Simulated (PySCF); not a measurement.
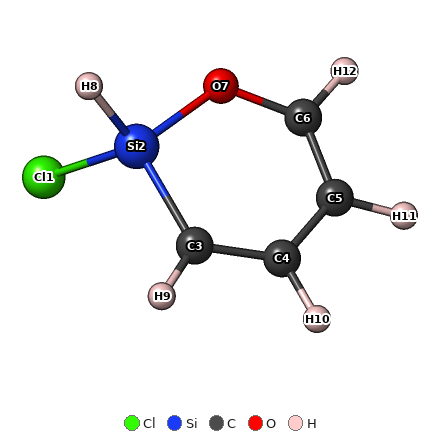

C₄H₅ClOSi, SMILES Cl[Si@H]1C=CC=CO1. Vertical core-electron binding energies by ΔSCF (PBE0, pcX-2 on the ionised atom, pcseg-1 elsewhere, spin-free X2C; PySCF, at a PBE0-D3(BJ)/def2-SVP geometry (no frequency check)), gas phase, against the vacuum level. One atom of each kind was ionised; within a panel, areas follow the number of like atoms, Gaussians of 0.8 eV full width. Only the regions named are shown. Lines closer than the width merge in the curve.

### Predict the C 1s photoelectron lines.

```
level  atoms  binding energy (eV)
 C 1s     C6                291.8
 C 1s     C4                290.7
 C 1s     C5                290.1
 C 1s     C3                289.4
```

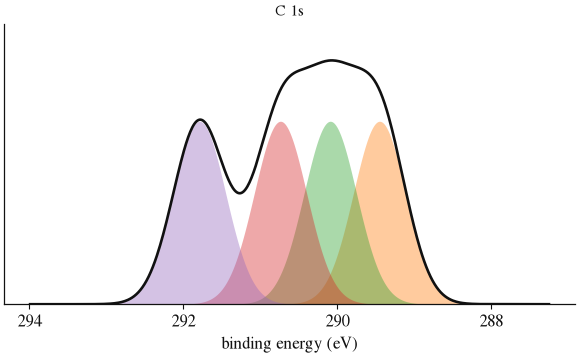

The PySCF run behind this (12 atoms in its input) took 96 s of wall time on one thread of Arm Neoverse V2, with a peak memory of 0.74 GiB. The host was shared with other jobs, which can slow a run.
